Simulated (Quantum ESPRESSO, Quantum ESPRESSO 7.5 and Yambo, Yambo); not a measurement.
# Excitons of SnS2 (1T monolayer): kernels and approximations

Aim: follow the lowest exciton of SnS2 (1T monolayer) as the mesh is refined.

Main program and level: Quantum ESPRESSO 7.5 and Yambo 5.3.0; PBE and many-body steps on it, plane waves.

**1. The starting structure**

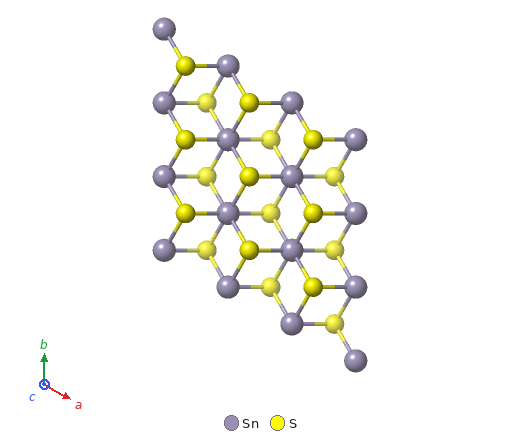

The cell as given, from above (tin purple, sulfur yellow). 3×3×1 cells are drawn. Some periodic images of atoms are drawn too.

The cell holds 3 atoms: 1 Sn and 2 S. Cell: a = 3.705 Å, b = 3.705 Å, c = 15.000 Å, α = 90.0°, β = 90.0°, γ = 120.0°. Vacuum lies along c.

The structure was relaxed with PBE. The runs that relaxed it are not among those shown.

**2. Empty states on the mesh, 6×6×1 mesh, 96 bands**

This step: Quantum ESPRESSO 7.5; DFT, PBE, plane waves, norm-conserving pseudopotentials.

The sums over transitions need many empty states on a uniform mesh; this step solves for them.

Contents of pw.in:

```
&control
  calculation = 'nscf'
  prefix = 'x'
  outdir = 'o'
  pseudo_dir = 'pseudo'
/
&system
  ibrav = 0
  nat = 3
  ntyp = 2
  ecutwfc = 64.0
  nbnd = 96
  force_symmorphic = .true.
/
&electrons
  conv_thr = 1e-9
  electron_maxstep = 80
  diago_full_acc = .true.
  diago_thr_init = 5e-6
/
ATOMIC_SPECIES
  Sn 118.71 Sn.upf
  S 32.06 S.upf
CELL_PARAMETERS angstrom
  3.7050159767 -0.0000000002 0.0000000000
  -1.8525079882 3.2086379573 0.0000000000
  0.0000000000 0.0000000000 15.0000000000
ATOMIC_POSITIONS crystal
  Sn 0.0000000000 0.0000000000 0.5000000000
  S 0.3333333333 0.6666666667 0.5986845022
  S 0.6666666667 0.3333333333 0.4013154978
K_POINTS automatic
  6 6 1 0 0 0
```

Started as:

```sh
$ OMP_NUM_THREADS=1 mpirun -n 4 pw.x -nk 4 -in pw.in > pw.out
```

The log of the run:

```text
Program PWSCF v.7.5 starts

     This program is part of the open-source Quantum ESPRESSO suite
     for quantum simulation of materials; please cite
         "P. Giannozzi et al., J. Phys.:Condens. Matter 21 395502 (2009);
         "P. Giannozzi et al., J. Phys.:Condens. Matter 29 465901 (2017);
         "P. Giannozzi et al., J. Chem. Phys. 152 154105 (2020);
     in publications or presentations arising from this work. More details at

     Atomic positions and unit cell read from directory:
     o/x.save/

     Message from routine setup:
[...]
k = 0.0000 0.3849 0.0000 ( 10378 PWs)   bands (ev):

[...]
30.0855  30.2515  30.5097  30.5652  30.9944  31.1983  31.6637  31.9605
    32.0134  32.3645  33.0092  33.3320  33.4810  33.5442  33.5729  34.0510

          k =-0.0000-0.5774 0.0000 ( 10420 PWs)   bands (ev):

     [... further k-points ...]

     highest occupied, lowest unoccupied level (ev):    -1.7653   -0.2100

     XML data file, pseudopotentials, collected wavefunctions

=------------------------------------------------------------------------------=
   JOB DONE.
=------------------------------------------------------------------------------=
```

Elapsed: 17 s, on 4 MPI ranks of Arm Neoverse V2, shared host; peak memory 0.62 GiB; 69 s of CPU time.

Numbers from this step:

```yaml
gap: 1.555 eV
k_of_the_valence_top: 0, 0.1667, 0
k_of_the_conduction_bottom: 0, -0.5, 0
least_direct_gap: 1.792 eV
k_points_computed: 7
lowest_point_of_the_top_converged_band_above_the_valence_top: 34.86 eV
```

On this mesh the gap is 1.555 eV.

The density comes from a self-consistent run that is not shown.

**3. Conversion and set-up**

This step: Yambo 5.3.0; conversion and set-up on PBE, plane waves, norm-conserving pseudopotentials.

The states are converted to the many-body program's format and the q mesh is built.

Started as:

```sh
$ (cd o/x.save; p2y > p2y.log; mv SAVE ../..); yambo > setup.log
```

The log of the run:

```text
 Yambo, version 5.3.0

 [02] CORE Variables Setup
 =========================

  [02.01] Unit cells
  ==================

  Cell kind             :  HCP
  Atoms in the cell     :  Sn  S
  number of Sn atoms    :  1
  number of S  atoms    :  2

  List of atomic masses
  Mass of Sn    :  118.7100
  Mass of S     :  32.06000

  List of atomic coordinates    : [cc]
  Sn1       :   0.00000   0.00000  14.17295  order 1
  S1       : -0.16110E-09   4.0423       16.970      order 2
  S2       :   3.50073   2.02115  11.37565  order 3

[...]
BZ  Q-points                                      :   36

 K/Q-points units:
 rlu = crystal or reduced units; cc = cartesian coordinates; iku = interal k-units

 Q [1]          [rlu]:  0.000000  0.000000  0.000000
 Q [2]          [rlu]: -0.21031E-16  0.16667       0.0000
 Q [3]          [rlu]: -0.42063E-16  0.33333       0.0000
 Q [4]          [rlu]:  0.63094E-16 -0.50000       0.0000
 Q [5]          [rlu]:  0.166667  0.166667  0.000000
 Q [6]          [rlu]:  0.166667  0.333333  0.000000
 Q [7]          [rlu]:  0.333333  0.333333  0.000000

  [03.01] X indexes
  =================

   [03.01.01] Sigma indexes
   ========================

 [06] Game Over & Game summary
```

**4. Screening and self-energy, 6×6×1 mesh, 96 bands, screening to 129.3 eV**

Now the one-shot GW correction: screening in the RPA, then the self-energy of the levels asked for.

This step: G0W0 on PBE, plane waves, norm-conserving pseudopotentials.

Contents of gw1.in:

```
HF_and_locXC
gw0
dyson
ppa
em1d
rim_cut
rim_w
RandQpts= 3000000
RandGvec= 100 RL
CUTGeo= "slab z"
RandGvecW= 9 RL
EXXRLvcs= 64 Ry
VXCRLvcs= 256 Ry
Chimod= "HARTREE"
% BndsRnXp
 1 | 96 |
%
NGsBlkXp= 9.5 Ry
% LongDrXp
 1 | 1 | 0 |
%
% GbndRnge
 1 | 96 |
%
DysSolver= "n"
ExtendOut
PPAPntXp= 27.21138 eV
% QPkrange
 1 | 7 | 9 | 17 |
%
```

Started as:

```sh
$ OMP_NUM_THREADS=1 mpirun -n 4 yambo -F gw1.in -J gw1 -C gw1 > gw1.log
```

The log of the run:

```text
 Yambo, version 5.3.0

 [02] CORE Variables Setup
 =========================

  [... cell, symmetries and grids as in the set-up ...]

  [02.05] Energies & Occupations
  ==============================

  [X] === General ===
  [X] Electronic Temperature                        :  0.000000  0.000000 [eV K]
  [X] Bosonic    Temperature                        :  0.000000  0.000000 [eV K]
  [X] Finite Temperature mode                       : no
  [X] El. density                                   :  0.14580E+24 [cm-3]
[...]
Sc bands terminator                              : no
  Sx RL components                                 :  10399

  QP @ state[ 1 ] K range                          :   1   7
  QP @ state[ 1 ] b range                          :   9  17
  GF energies kind                                 : Perdew, Burke & Ernzerhof(X)+Perdew, Burke & Ernzerhof(C)
  GF WF`s kind                                     : Perdew, Burke & Ernzerhof(X)+Perdew, Burke & Ernzerhof(C)
  Xs energies kind                                 : Perdew, Burke & Ernzerhof(X)+Perdew, Burke & Ernzerhof(C)
  Xs WF`s kind                                     : Perdew, Burke & Ernzerhof(X)+Perdew, Burke & Ernzerhof(C)

 [14] Game Over & Game summary
```

This step gave:

```
G0W0 gap on the mesh                         : 2.873 eV
starting gap on the mesh                     : 1.555 eV
k of the valence top                         : 0, 0.1667, 0
k of the conduction bottom                   : 0, -0.5, 0
least direct G0W0 gap on the computed points : 3.138 eV
```

The gap on the mesh goes from 1.56 eV to 2.87 eV, a correction of +1.32 eV.

The gap opens by 1.318 eV; the next steps shift the empty bands rigidly by 1.346 eV, the correction at the start's least direct gap.

**5. Excitons**

Optical absorption needs the electron-hole interaction, solved here in a basis of vertical transitions on the mesh.

This step: Bethe-Salpeter equation on PBE with a scissors shift, plane waves, norm-conserving pseudopotentials.

Contents of bse2.in:

```
optics
bss
bse
em1s
dipoles
rim_cut
rim_w
RandQpts= 3000000
RandGvec= 100 RL
CUTGeo= "slab z"
RandGvecW= 9 RL
Chimod= "HARTREE"
BSKmod= "SEX"
BSEmod= "resonant"
BSSmod= "d"
BSENGexx= 30 Ry
BSENGBlk= 6 Ry
% BSEQptR
 1 | 1 |
%
% BSEBands
 9 | 17 |
%
% BEnRange
 0 | 8 | eV
%
% BDmRange
 0.1 | 0.1 | eV
%
BEnSteps= 161
% BLongDir
 1 | 0 | 0 |
%
% BndsRnXs
 1 | 51 |
%
NGsBlkXs= 6 Ry
% LongDrXs
 1 | 1 | 0 |
%
% KfnQP_E
 1.346 | 1.0 | 1.0 |
%
WRbsWF
```

Started as:

```sh
$ OMP_NUM_THREADS=1 mpirun -n 4 yambo -F bse2.in -J bse2 -C bse2 > bse2.log
```

The log of the run:

```text
 Yambo, version 5.3.0

 [02] CORE Variables Setup
 =========================

  [... cell, symmetries and grids as in the set-up ...]

  [02.05] Energies & Occupations
  ==============================

  [X] === General ===
  [X] Electronic Temperature                        :  0.000000  0.000000 [eV K]
  [X] Bosonic    Temperature                        :  0.000000  0.000000 [eV K]
  [X] Finite Temperature mode                       : no
  [X] El. density                                   :  0.14580E+24 [cm-3]
  [X] Fermi Level                                   : -1.765328 [eV]

  [X] === Gaps and Widths ===
  [X] Conduction Band Min                           :  1.555296 [eV]
  [X] Valence Band Max                              :  0.000000 [eV]
  [X] Filled Bands                                  :  13
  [X] Empty Bands                                   :   14   96
  [X] Direct Gap                                    :  1.791881 [eV]
  [X] Direct Gap localized at k                     :   4
  [X] Indirect Gap                                  :  1.555296 [eV]
  [X] Indirect Gap between kpts                     :   2   4
  [X] Last valence band width                       :  0.561654 [eV]
  [X] 1st conduction band width                     :  1.274580 [eV]

 [03] Transferred momenta grid and indexing
 ==========================================

 [BZ sampling] Q-grid is User defined and/or read from the database

 IBZ Q-points                                      :   7
 BZ  Q-points                                      :   36

 K/Q-points units:
 rlu = crystal or reduced units; cc = cartesian coordinates; iku = interal k-units

 Q [1]          [rlu]:  0.000000  0.000000  0.000000
 Q [2]          [rlu]: -0.21031E-16  0.16667       0.0000
 Q [3]          [rlu]: -0.42063E-16  0.33333       0.0000
 Q [4]          [rlu]:  0.63094E-16 -0.50000       0.0000
 Q [5]          [rlu]:  0.166667  0.166667  0.000000
 Q [6]          [rlu]:  0.166667  0.333333  0.000000
 Q [7]          [rlu]:  0.333333  0.333333  0.000000

  [03.01] X + BSE indexes
  =======================

   [03.01.01] Sigma indexes
   ========================

 [04] Coloumb potential Random Integration (RIM)
 ===============================================

 Performing RIM of v_slab

  [04.01] RIM initialization
  ==========================

  * Diagonal components only detected *

  8 x (sBL volume)        :  0.045807 [a.u.]
  sBZ random points       :  3000000
  Points outside the sBZ  :  24000829
  RL volume               :  0.206130 [a.u.]
  Integrated volume       :  0.206123 [a.u.]

  [04.02] RIM integrals
  =====================

  Gamma point sphere radius             :  0.040552 [a.u.]
  Points outside the sphere             :  2398884
  [Int_sBZ(q=0) 1/q^2]*(Vol_sBZ)^(-1/3) =:  7.515208
                                 should be <:  7.795600

  Summary of Coulomb integrals for non-metallic bands |Q|[au] RIM/Bare

  Q [1] 0.100000E-4 0.964032 * Q [2] 0.172707 1.010411
  Q [5] 0.299137 1.028083 * Q [3] 0.345413 1.025717
  Q [6] 0.456939 1.018228 * Q [4] 0.518120 1.014889
  Q [7] 0.598273 1.011400
  Non-periodic chartesian directions : none
  Optical renormalization            :  28.34589 [au]
  Polarizability dimension           : length

 [05] Coloumb potential CutOffslab
 =================================

 Cut directionsZ
 Slab Cutoff:Z
 Symmetry test passed : yes

 [WARNING] [Xs] User bands 1-51 break level degeneracy

 [06] External/Internal QP corrections
 =====================================

 [QP_apply] Action to be applied: USER defined scissor

  [06.01]  QP corrections report
  ==============================

  [K+QP] === General ===
  [K+QP] Electronic Temperature                     :  0.000000  0.000000 [eV K]
  [K+QP] Bosonic    Temperature                     :  0.000000  0.000000 [eV K]
  [K+QP] Finite Temperature mode                    : no
  [K+QP] El. density                                :  0.14580E+24 [cm-3]
  [K+QP] Fermi Level                                :  0.000000 [eV]

[...]
[WARNING] [r,Vnl^pseudo] included in position and velocity dipoles.

  [WARNING] In case H contains other non local terms, these are neglected

 [08] Static Dielectric Matrix
 =============================

 [WR./bse2//ndb.em1s]------------------------------------------------------------
  Brillouin Zone Q/K grids (IBZ/BZ)                :    7   36    7   36
  RL vectors                                       :  12797 [WF]
  Coulomb cutoff potential                         : slab z
  Electronic Temperature                           :  0.000000 [K]
  Bosonic    Temperature                           :  0.000000 [K]
  Static diel. fun.  energies                      : Perdew, Burke & Ernzerhof(X)+Perdew, Burke & Ernzerhof(C)
  wavefunctions                                    : Perdew, Burke & Ernzerhof(X)+Perdew, Burke & Ernzerhof(C)
  Global Gauge                                     : length
  X matrix size                                    :   317
  X band range                                     :    1   51
  X e/h energy range                               : -1.000000 -1.000000 [eV]
  X Time ordering                                  : T
  X Hxc Kernel                                     : HARTREE
  X Drude frequency                                :  0.000000  0.000000
  X poles                                          :  100.0000 [o/o]
  RL vectors in the sum                            :  12797
  [r,Vnl] included                                 : yes
  Field direction                                  :  0.707107E-5  0.707107E-5   0.00000
  BZ energy Double Grid                            : no
  BZ energy DbGd points                            : 0
  BZ Q point size factor                           : -1.000000
  X Optical Averaged directions                    : none

 [09] Bethe Salpeter Equation driver
 ===================================

 [WARNING] Coulomb cutoff at q=0. Default/Suggested Lkind= bar

  [09.01] Bethe Salpeter Equation @q1
  ===================================

   [09.01.01] Transition pre-analysis @q1
   ======================================

   [09.01.02] Transition Groups build-up @q1
   =========================================

   [BSK] Transition groups (total):  14
   [BSK] Size (resonant):   720
   [BSK]         (total):   720
   [BSK] N. of matrices :  1

   [09.01.03] Loading Dipoles @q1
   ==============================

   [09.01.04] Independent Particles properties @q1
   ===============================================

   Optical renormalization       :  28.34589 [a.u.]
   Polarizability dimension      : length

   ==========================================================

   [BSE] Exchange components :   3325
   [BSE] Correlation components :   317  1527

    [09.01.05.01] RIM-W interpolation
    =================================

    [WARNING] RIM-W works only for 2D semiconductors with slab cutoff
    Found compatible q grid: 2D
    q_min[ 1 ]:  0.16667      0.18708E-11   0.0000     [rlu]
     0.166667  0.083333  0.000000 [iku]
    q_min[ 2 ]:  0.21031E-16  0.16667       0.0000     [rlu]
     0.10389E-10  0.16667       0.0000     [iku]
    G-vectors :   9
    G-vectors loaded:   63
    Number of interpolated frequencies:  1

    Evaluating coefficients q = 0

    [09.01.05.02] RIM-W integrals
    =============================

    8 x (sBL volume)        :  0.045807 [a.u.]
    sBZ random points       :  3000000
    Points outside the sBZ  :  24000829
    RL volume               :  0.206130 [a.u.]
    Integrated volume       :  0.206123 [a.u.]

    [09.01.05.03] RIM integrals
    ===========================

    Comparison between head Wc = W - v averages: < Wc > [au] RIM-W/RIM

     < -Wc [Q = 1] > 0.286910E-1 0.269654E-4 * < -Wc [Q = 2] > 0.005031 0.004853
     < -Wc [Q = 3] > 0.953311E-3 0.935510E-3 * < -Wc [Q = 4] > 0.327616E-3 0.323991E-3
     < -Wc [Q = 5] > 0.001381 0.001352 * < -Wc [Q = 6] > 0.466189E-3 0.461491E-3
     < -Wc [Q = 7] > 0.225822E-3 0.224763E-3

    Comparison between head Wc = W - v averages: < Wc > [au] RIM-W/RIM

     < -Wc [G = 1,G`=0] > 0.286910E-1 0.269654E-4 * < -Wc [G = 2,G`=0] >-0.001883 0.000000
     < -Wc [G = 3,G`=0] >-0.001883 0.000000 * < -Wc [G = 4,G`=0] > 0.868343E-5  0.00000
     < -Wc [G = 5,G`=0] > 0.866543E-5  0.00000 * < -Wc [G = 6,G`=0] > 0.136146E-3  0.00000
     < -Wc [G = 7,G`=0] > 0.136166E-3  0.00000 * < -Wc [G = 8,G`=0] >-0.304863E-4  0.00000
     < -Wc [G = 9,G`=0] >-0.304879E-4  0.00000

    [09.01.05.04] Screened interaction header I/O
    =============================================

    [09.01.05.05] Main kernel loop
    ==============================

    [09.01.05.06] Wave-Function Phases
    ==================================

    [BSE] WF phases found       :  73.80952 [o/o]

   [09.01.06] BSE solver(s) @q1
   ============================

   [09.01.07] Diago Solver @q1
   ===========================

 [12] Game Over & Game summary
```

Numbers from this step:

- transitions in the window: 720
- direct gap of the transition levels: 3.138 eV
- lowest state: 1.988 eV
- first strong exciton (over a fiftieth of the strongest listed): 2.459 eV
- binding of the lowest state below the direct gap: 1.150 eV

The lowest state lies at 1.988 eV, 1.150 eV under the direct gap.

Lines within 3 meV are set at the lowest of them, and the highest group, which the list may cut short, is left out; lines within 3 meV are set at the lowest of them, and the highest group, which the list may cut short, is left out. Lines of the exciton spectrum (strongest = 100):

```tsv
position (eV)	lines merged	strength, relative
1.988	1	0.0
2.019	2	0.0
2.182	2	0.0
2.248	1	0.0
2.434	1	0.0
2.449	2	0.0
2.459	3	100
2.653	2	0.4
2.662	2	0.0
2.734	2	22
2.742	1	0.0
2.770	1	0.1
```

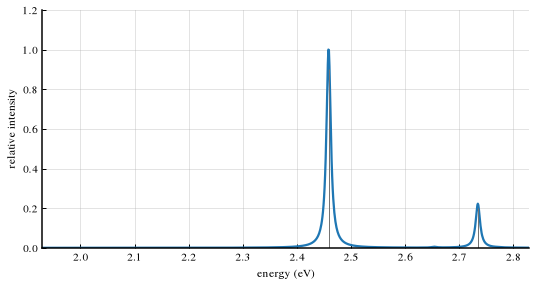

The exciton spectrum, broadened with Lorentzians of width 0.0098 eV; bars mark the lines.

The Im polarisability of the sheet has structure finer than the step of the table below, so its rows give means over 0.5 eV, whole bins alone (the curve runs from 0 to 8 eV). Peaks (eV: height): BSE 3.00: 15.5, 3.90: 39.3, 4.85: 23.5, 6.65: 9.96; no electron-hole interaction 4.10: 9.45, 5.25: 32.0, 6.00: 16.3, 6.40: 21.4, 7.85: 11.6.

Sheet polarisability (bohr); field along x; broadening 0.1 eV; transition window only. Limits: finite bands, cutoff and mesh; exchange with frozen shells missing; no spin-orbit coupling; exciton not shown settled in the k mesh. The Im polarisability of the sheet by photon energy; means over each step:

```tsv
photon energy (eV)	BSE	no electron-hole interaction
0.5	0.107	0.0521
1.0	0.150	0.0648
1.5	0.234	0.0835
2.0	0.489	0.113
2.5	2.07	0.169
3.0	8.73	0.324
3.5	6.26	1.48
4.0	23.6	5.06
4.5	6.12	3.13
5.0	14.6	12.8
5.5	6.27	11.3
6.0	5.17	11.0
6.5	8.05	13.9
7.0	4.15	6.36
7.5	2.02	7.30
```

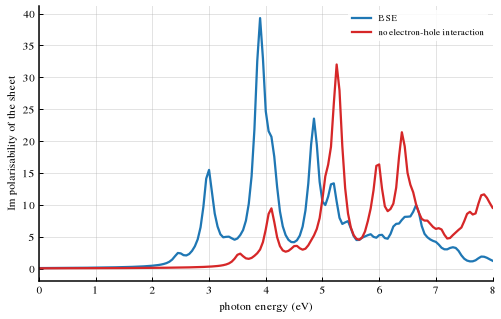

Im polarisability of the sheet against photon energy.

(Part 1 of 3 ends here.)

[Paths, hosts, dates, memory and timing lines, banners, echoed tables and standing remarks are left out of the program output.]

[Logs are printed without paths, hosts, clocks, repeated set-up lines and the standing remarks that a program may print on its own settings, such as how far it seeks lower states.]

[Runs of the session that timed out or met a known fault of the program may be left out.]

[Hosts, paths, dates, database ids (printed as entryN), source tags and the programs' standing remarks are cut or masked in the printed files.]
